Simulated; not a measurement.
## Geometry relaxation, with input and output: MgH2BrClO

- system: MgH2BrClO
- method: RKS PBE0-D4/def2-SVP

The input holds or restrains some coordinates. It belongs to a series of runs on one base structure; here: pulled along the bonds that form and break, towards end A. Figures and captions count atoms from 1; the log counts them from 0 in places.

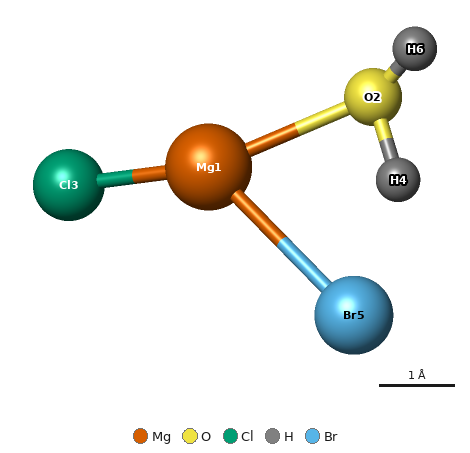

*The structure as given in the input (ball-and-stick view, seen at a tilt; atoms are numbered from 1 in the order of the input). Sticks mark near contacts.*

Input file:
```yaml
crystal:
  periodic: [false, false, false]
  atoms:
    - { symbol: Mg, position_ang: [-0.9113, 0.0552, -0.9307] }
    - { symbol: O, position_ang: [1.1807, -0.5972, 0.0907] }
    - { symbol: Cl, position_ang: [-2.6103, -0.2842, -2.1642] }
    - { symbol: H, position_ang: [0.8112, 0.0968, 1.0815] }
    - { symbol: Br, position_ang: [-0.6057, 1.2684, 1.85] }
    - { symbol: H, position_ang: [2.1355, -0.5389, 0.0727] }
basis:
  gaussian: { orbitals: def2-SVP }
hamiltonian:
  xc: pbe0
  dispersion: d4
relax:
  f_tol: 0.15
  max_steps: 25
  restrain:
    - { distance: [0, 4], at: 3.91, k: 30.0 }
    - { distance: [3, 1], at: 2.27, k: 30.0 }
    - { distance: [0, 1], at: 2.07, k: 30.0 }
    - { distance: [3, 4], at: 1.51, k: 30.0 }
```

Hardware: 2 threads of AMD EPYC (Zen 3), 24 GiB of memory available, shared host.

Command:
```bash
dft run input.yaml --threads 2 --pin off --max-ram 3072MiB --backend cpu --events-out ev --progress --plain --runs-dir out
```

What the program printed:
```
The last accepted step is kept in [file] (removed where the run ends without a failure and the disk answers)
Engine: dft, x86_64-unknown-linux-gnu
Functional definition: PBE0
  parameter a = 0.25
  parameter kappa = 0.804
  parameter beta = 0.06672455060314922
  exchange = (1 - a)*pbe_x(kappa = kappa, mu = beta*pi^2/3) + a*exact_x
  correlation = pbe_c(beta = beta)
896 factors; integrals over basis functions are off by at most 2.9e-4 eV
mean field evaluation 1: about -90058.6698 eV, gradient 4.7e1 eV
mean field evaluation 2: about -90048.4723 eV, gradient 8.5e1 eV
mean field evaluation 4: about -90063.0238 eV, gradient 4.2e0 eV
mean field evaluation 8: about -90063.1064 eV, gradient 1.9e-1 eV
mean field evaluation 16: about -90063.1065 eV, gradient 1.7e-5 eV
mean field -90063.10654971 eV, -3309.7581187356 hartree, gradient 1.7e-5 eV, S^2 0.000000; 0 other end points of the search recorded, 0 dependent functions left out
the calculation of the forces begins
reference -90063.10658291 eV, -3309.7581199556 hartree; 37, 37 occupied and 55, 55 virtual orbitals, 896 factors
relax step   1: F+E_penalty+E_count = -90063.19556198 eV  Δ(F+E_penalty+E_count) = +0.000e0 eV  max|allowed force component| = 2.767e0 eV/Å  E_restraint = 31.57838006 eV  max|allowed force component, restraints' pulls added| = 2.657e1 eV/Å  Δτ_max = 0.0000 Å  (27 SCF iters, accepted)
  distance Mg 0 - Br 4 = 3.0492 Å
  distance H 3 - O 1 = 1.2649 Å
  distance Mg 0 - O 1 = 2.4177 Å
  distance H 3 - Br 4 = 1.9927 Å
these checks for a lower state are left out or cut short: starts, cluster_reference, orbital_swaps, neighbouring_geometries, increment
896 factors; integrals over basis functions are off by at most 3.8e-4 eV
mean field -90062.32113727 eV, -3309.7292553607 hartree, gradient 1.1e-5 eV, S^2 0.000000; 0 other end points of the search recorded, 0 dependent functions left out
the calculation of the forces begins
reference -90062.32117130 eV, -3309.7292566115 hartree; 37, 37 occupied and 55, 55 virtual orbitals, 896 factors
relax step   2: F+E_penalty+E_count = -90062.41060001 eV  Δ(F+E_penalty+E_count) = +7.850e-1 eV  max|allowed force component| = 3.032e0 eV/Å  E_restraint = 15.37161442 eV  max|allowed force component, restraints' pulls added| = 1.959e1 eV/Å  Δτ_max = 0.1954 Å  (36 SCF iters, accepted)
  distance Mg 0 - Br 4 = 3.3065 Å
  distance H 3 - O 1 = 1.5531 Å
  distance Mg 0 - O 1 = 2.3140 Å
  distance H 3 - Br 4 = 1.8051 Å
these checks for a lower state are left out or cut short: starts, cluster_reference, orbital_swaps, neighbouring_geometries, increment
896 factors; integrals over basis functions are off by at most 4.6e-4 eV
mean field evaluation 32: about -90062.2346 eV, gradient 1.4e-5 eV
mean field -90062.23456358 eV, -3309.7260738366 hartree, gradient 1.4e-5 eV, S^2 0.000000; 0 other end points of the search recorded, 0 dependent functions left out
the calculation of the forces begins
reference -90062.23459804 eV, -3309.7260751027 hartree; 37, 37 occupied and 55, 55 virtual orbitals, 896 factors
relax step   3: F+E_penalty+E_count = -90062.32332981 eV  Δ(F+E_penalty+E_count) = +8.727e-2 eV  max|allowed force component| = 3.374e0 eV/Å  E_restraint = 5.40574777 eV  max|allowed force component, restraints' pulls added| = 1.114e1 eV/Å  Δτ_max = 0.1949 Å  (31 SCF iters, accepted)
  distance Mg 0 - Br 4 = 3.5009 Å
  distance H 3 - O 1 = 1.8746 Å
  distance Mg 0 - O 1 = 2.2152 Å
  distance H 3 - Br 4 = 1.6349 Å
these checks for a lower state are left out or cut short: starts, cluster_reference, orbital_swaps, neighbouring_geometries, increment
896 factors; integrals over basis functions are off by at most 4.8e-4 eV
mean field -90062.65510856 eV, -3309.7415285792 hartree, gradient 2.4e-5 eV, S^2 0.000000; 0 other end points of the search recorded, 0 dependent functions left out
the calculation of the forces begins
reference -90062.65514298 eV, -3309.7415298442 hartree; 37, 37 occupied and 55, 55 virtual orbitals, 896 factors
relax step   4: F+E_penalty+E_count = -90062.74201422 eV  Δ(F+E_penalty+E_count) = -4.187e-1 eV  max|allowed force component| = 2.803e0 eV/Å  E_restraint = 0.45588607 eV  max|allowed force component, restraints' pulls added| = 3.627e0 eV/Å  Δτ_max = 0.1947 Å  (30 SCF iters, accepted)
  distance Mg 0 - Br 4 = 3.7597 Å
  distance H 3 - O 1 = 2.1828 Å
  distance Mg 0 - O 1 = 2.0741 Å
  distance H 3 - Br 4 = 1.4972 Å
these checks for a lower state are left out or cut short: starts, cluster_reference, orbital_swaps, neighbouring_geometries, increment
896 factors; integrals over basis functions are off by at most 5.2e-4 eV
mean field -90062.95013602 eV, -3309.7523706385 hartree, gradient 2.5e-5 eV, S^2 0.000000; 0 other end points of the search recorded, 0 dependent functions left out
the calculation of the forces begins
reference -90062.95017062 eV, -3309.7523719102 hartree; 37, 37 occupied and 55, 55 virtual orbitals, 896 factors
relax step   5: F+E_penalty+E_count = -90063.03538319 eV  Δ(F+E_penalty+E_count) = -2.934e-1 eV  max|allowed force component| = 2.100e0 eV/Å  E_restraint = 0.11916734 eV  max|allowed force component, restraints' pulls added| = 1.142e0 eV/Å  Δτ_max = 0.1941 Å  (28 SCF iters, accepted)
  distance Mg 0 - Br 4 = 3.9018 Å
  distance H 3 - O 1 = 2.2669 Å
  distance Mg 0 - O 1 = 1.9877 Å
  distance H 3 - Br 4 = 1.4769 Å
these checks for a lower state are left out or cut short: starts, cluster_reference, orbital_swaps, neighbouring_geometries, increment
896 factors; integrals over basis functions are off by at most 5.2e-4 eV
mean field -90062.99756356 eV, -3309.7541135685 hartree, gradient 1.9e-5 eV, S^2 0.000000; 0 other end points of the search recorded, 0 dependent functions left out
the calculation of the forces begins
reference -90062.99759796 eV, -3309.7541148326 hartree; 37, 37 occupied and 55, 55 virtual orbitals, 896 factors
relax step   6: F+E_penalty+E_count = -90063.08225398 eV  Δ(F+E_penalty+E_count) = -4.687e-2 eV  max|allowed force component| = 2.024e0 eV/Å  E_restraint = 0.12133082 eV  max|allowed force component, restraints' pulls added| = 1.334e0 eV/Å  Δτ_max = 0.1902 Å  (28 SCF iters, accepted)
  distance Mg 0 - Br 4 = 3.9073 Å
  distance H 3 - O 1 = 2.2576 Å
  distance Mg 0 - O 1 = 1.9864 Å
  distance H 3 - Br 4 = 1.4794 Å
these checks for a lower state are left out or cut short: starts, cluster_reference, orbital_swaps, neighbouring_geometries, increment
896 factors; integrals over basis functions are off by at most 6.4e-4 eV
mean field -90062.99858162 eV, -3309.7541509814 hartree, gradient 2.4e-5 eV, S^2 0.000000; 0 other end points of the search recorded, 0 dependent functions left out
the calculation of the forces begins
reference -90062.99861634 eV, -3309.7541522575 hartree; 37, 37 occupied and 55, 55 virtual orbitals, 896 factors
relax step   7: F+E_penalty+E_count = -90063.08468473 eV  Δ(F+E_penalty+E_count) = -2.431e-3 eV  max|allowed force component| = 2.200e0 eV/Å  E_restraint = 0.08794970 eV  max|allowed force component, restraints' pulls added| = 3.873e-1 eV/Å  Δτ_max = 0.2000 Å  (29 SCF iters, accepted)
  distance Mg 0 - Br 4 = 3.9065 Å
  distance H 3 - O 1 = 2.2573 Å
  distance Mg 0 - O 1 = 1.9986 Å
  distance H 3 - Br 4 = 1.4857 Å
these checks for a lower state are left out or cut short: starts, cluster_reference, orbital_swaps, neighbouring_geometries, increment
896 factors; integrals over basis functions are off by at most 5.9e-4 eV
mean field evaluation 64: about -90063.0336 eV, gradient 3.9e-4 eV
mean field -90063.03357670 eV, -3309.7554370269 hartree, gradient 8.5e-6 eV, S^2 0.000000; 0 other end points of the search recorded, 0 dependent functions left out
the calculation of the forces begins
reference -90063.03361124 eV, -3309.7554382962 hartree; 37, 37 occupied and 55, 55 virtual orbitals, 896 factors
relax step   8: F+E_penalty+E_count = -90063.11803009 eV  Δ(F+E_penalty+E_count) = -3.335e-2 eV  max|allowed force component| = 1.887e0 eV/Å  E_restraint = 0.09706669 eV  max|allowed force component, restraints' pulls added| = 1.217e-1 eV/Å  Δτ_max = 0.0906 Å  (29 SCF iters, accepted)
```

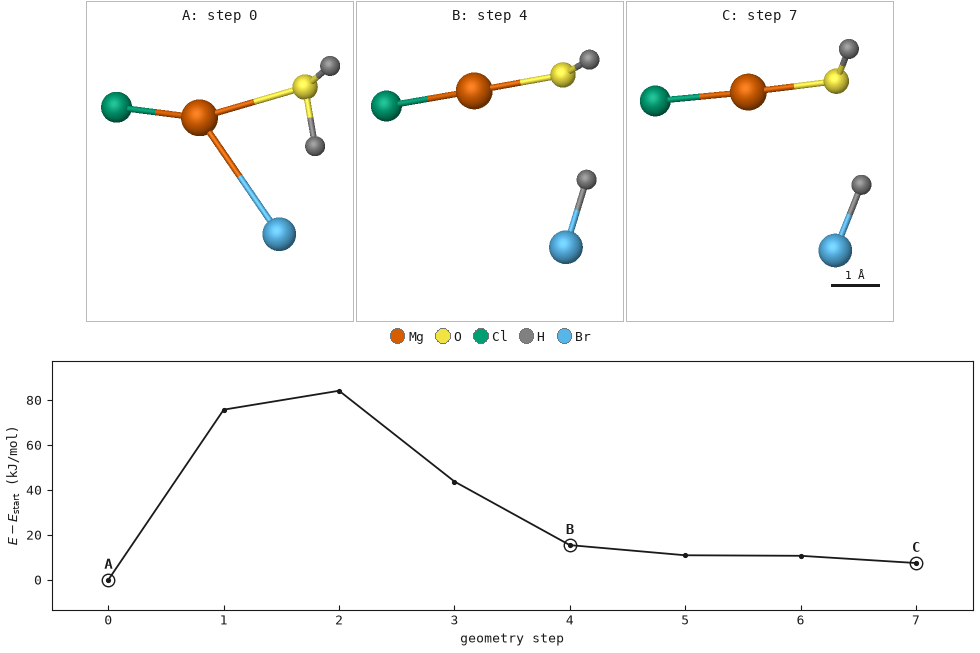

*Frames of the restrained relaxation (ball-and-stick view, seen at a tilt) above the curves, on which the letters mark them (the first geometry is step 0 here and step 1 in the log).*

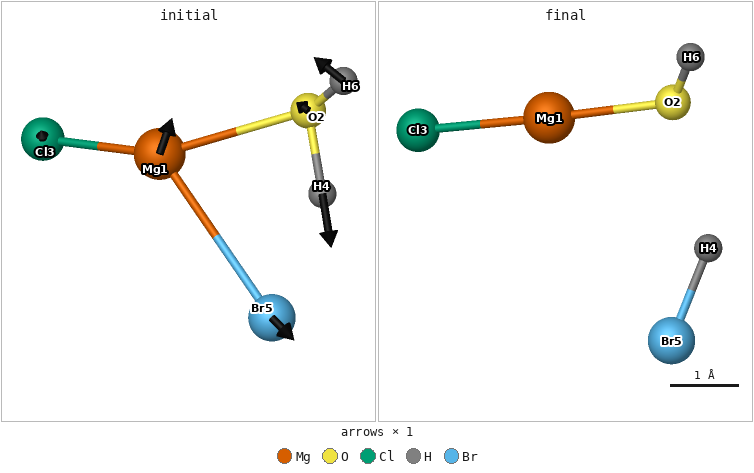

*Before (left) and after (right) the restrained relaxation, at one scale (ball-and-stick view, seen at a tilt). The black arrows give the displacements, at true length.*

The energy rises by 7.48 kJ/mol in 7 geometry steps. Largest force component: 2.8 eV/Å at the start, 1.9 eV/Å at the end. The atom that moves furthest after the best rigid fit is H4 (0.82 Å). By element the largest moves are H 0.82 Å, Mg 0.58 Å, Br 0.50 Å, O 0.24 Å, Cl 0.17 Å. Among the contacts that change: O2–H4 1.265 → 2.257 Å, Mg1–Br5 3.049 → 3.907 Å, H4–Br5 1.993 → 1.482 Å, Mg1–O2 2.418 → 1.996 Å. New bonds form: H4–Br5 (1.99 → 1.48 Å). Among the angles that change: Mg1–O2–H6 147.0° → 125.2°, O2–Mg1–Cl3 153.3° → 174.5°. (Atoms are counted from 1 in the order of the input.)

```
  distance Mg 0 - Br 4 = 3.9071 Å
  distance H 3 - O 1 = 2.2569 Å
  distance Mg 0 - O 1 = 1.9959 Å
  distance H 3 - Br 4 = 1.4817 Å
896 factors; integrals over basis functions are off by at most 5.9e-4 eV
mean field -90063.03357670 eV, -3309.7554370269 hartree, gradient 8.5e-6 eV, S^2 0.000000; 1 other end points of the search recorded, 0 dependent functions left out
the calculation of the forces begins
reference -90063.03361124 eV, -3309.7554382962 hartree; 37, 37 occupied and 55, 55 virtual orbitals, 896 factors
Total energy: -90063.11806463 eV, -3309.7585419010 hartree
Atom 0 at    -0.603329    -0.371346    -1.165046 Å, force     1.854540    -0.271397     1.326703 eV/Å
Atom 1 at     1.070606    -0.658996    -0.116803 Å, force    -1.886950     0.513881    -0.900898 eV/Å
Atom 2 at    -2.488356    -0.258156    -2.288012 Å, force     0.055266     0.004949     0.000808 eV/Å
Atom 3 at     0.555296     0.532056     1.729714 Å, force    -0.607441     0.399689     0.092422 eV/Å
Atom 4 at    -0.496240     1.393678     2.319033 Å, force     0.698277    -0.654567    -0.524922 eV/Å
Atom 5 at     1.962124    -0.637135    -0.478886 Å, force    -0.113692     0.007445     0.005887 eV/Å
Dipole moment:     0.505931    -0.078895    -0.240205 e Å
```

Trajectory as extended XYZ (Å, eV, eV/Å), 8 frames, from step=1 to step=8:
```
6
Properties=species:S:1:pos:R:3:forces:R:3 step=1 energy=-90063.19556
Mg   -0.9113    0.0552   -0.9307    2.2191   0.2782   2.7069
O     1.1807   -0.5972    0.0907   -2.7674   2.1929   2.2732
Cl   -2.6103   -0.2842   -2.1642   -0.6431  -0.1665  -0.6932
H     0.8112    0.0968    1.0815    0.5278  -1.6008  -2.6372
Br   -0.6057    1.2684    1.8500    0.2911  -0.8057  -1.4036
H     2.1355   -0.5389    0.0727    0.3725   0.1020  -0.2461
6
Properties=species:S:1:pos:R:3:forces:R:3 step=2 energy=-90062.41060
Mg   -0.8431   -0.0350   -1.0411    3.0324  -0.1503   2.4828
O     1.1495   -0.6308   -0.0264   -1.5053   1.7652   1.3039
Cl   -2.6178   -0.2875   -2.1741   -0.7914  -0.0958  -0.6354
H     0.7081    0.2112    1.2017   -0.6969  -0.2863  -1.2044
Br   -0.5214    1.2838    1.9740    1.0168  -1.2155  -1.3695
H     2.1249   -0.5416    0.0658   -1.0556  -0.0173  -0.5775
6
Properties=species:S:1:pos:R:3:forces:R:3 step=3 energy=-90062.32333
Mg   -0.7742   -0.1106   -1.1245    3.3743  -0.5372   2.1023
O     1.1371   -0.6797   -0.1600   -1.0696   1.3112   0.3957
Cl   -2.6253   -0.2873   -2.1785   -0.6220  -0.0061  -0.4153
H     0.6271    0.3217    1.3405   -1.2631   0.6099  -0.0217
Br   -0.4655    1.2980    2.0657    1.3078  -1.3052  -1.1974
H     2.1010   -0.5421    0.0568   -1.7273  -0.0726  -0.8637
6
Properties=species:S:1:pos:R:3:forces:R:3 step=4 energy=-90062.74201
Mg   -0.6622   -0.2166   -1.2294    2.8033  -0.6688   1.6627
O     1.1179   -0.7122   -0.2873   -1.7977   0.9016  -0.4122
Cl   -2.6281   -0.2845   -2.1792   -0.0477   0.0543  -0.0800
H     0.5549    0.4270    1.4875   -0.7001   0.4099   0.1449
Br   -0.4126    1.3291    2.1887    0.7052  -0.7071  -0.6543
H     2.0301   -0.5427    0.0198   -0.9630   0.0101  -0.6610
6
Properties=species:S:1:pos:R:3:forces:R:3 step=5 energy=-90063.03538
Mg   -0.5919   -0.2915   -1.2506    2.1004  -0.5373   1.3959
O     1.0705   -0.7272   -0.2518   -1.1095   0.8458  -0.5846
Cl   -2.5806   -0.2691   -2.1847    0.0875   0.0434  -0.0253
H     0.5048    0.4683    1.5893   -0.4887   0.3217   0.1107
Br   -0.4351    1.3809    2.2712    0.5528  -0.5844  -0.5235
H     2.0323   -0.5613   -0.1734   -1.1425  -0.0892  -0.3731
6
Properties=species:S:1:pos:R:3:forces:R:3 step=6 energy=-90063.08225
Mg   -0.5811   -0.3105   -1.1997    2.0237  -0.4566   1.2942
O     1.0897   -0.6897   -0.1945   -0.9025   0.6964  -0.8585
Cl   -2.5395   -0.2601   -2.1902    0.0512   0.0337  -0.0222
H     0.4498    0.4845    1.6244   -0.3960   0.3834   0.1471
Br   -0.4792    1.4126    2.3057    0.5579  -0.6571  -0.5749
H     2.0603   -0.6367   -0.3457   -1.3343   0.0003   0.0143
6
Properties=species:S:1:pos:R:3:forces:R:3 step=7 energy=-90063.08468
Mg   -0.5687   -0.4017   -1.2431    1.9065  -0.2386   1.6469
O     1.0518   -0.6804   -0.1071   -2.1998   0.4470  -0.9141
Cl   -2.5131   -0.2209   -2.2165   -0.1035   0.0014  -0.1475
H     0.6032    0.5313    1.7439   -0.8214   0.4187   0.0350
Br   -0.5219    1.3645    2.2410    0.8316  -0.6447  -0.4369
H     1.9487   -0.5927   -0.4182    0.3866   0.0163  -0.1833
6
Properties=species:S:1:pos:R:3:forces:R:3 step=8 energy=-90063.11803
Mg   -0.6033   -0.3713   -1.1650    1.8545  -0.2714   1.3267
O     1.0706   -0.6590   -0.1168   -1.8869   0.5139  -0.9009
Cl   -2.4884   -0.2582   -2.2880    0.0553   0.0049   0.0008
H     0.5553    0.5321    1.7297   -0.6074   0.3997   0.0924
Br   -0.4962    1.3937    2.3190    0.6983  -0.6546  -0.5249
H     1.9621   -0.6371   -0.4789   -0.1137   0.0074   0.0059
```

Results in brief:

| quantity | value |
| --- | --- |
| outcome | converged under the restraints of the input |
| total energy | −90063.1181 eV |
| mean-field energy | −90063.0336 eV |
| largest force (length of the vector) at the end, held atoms and coordinates included | 2.296 eV/Å |
| wall time | 17 s (CPU time 32 s) |
| peak memory | 0.22 GiB |
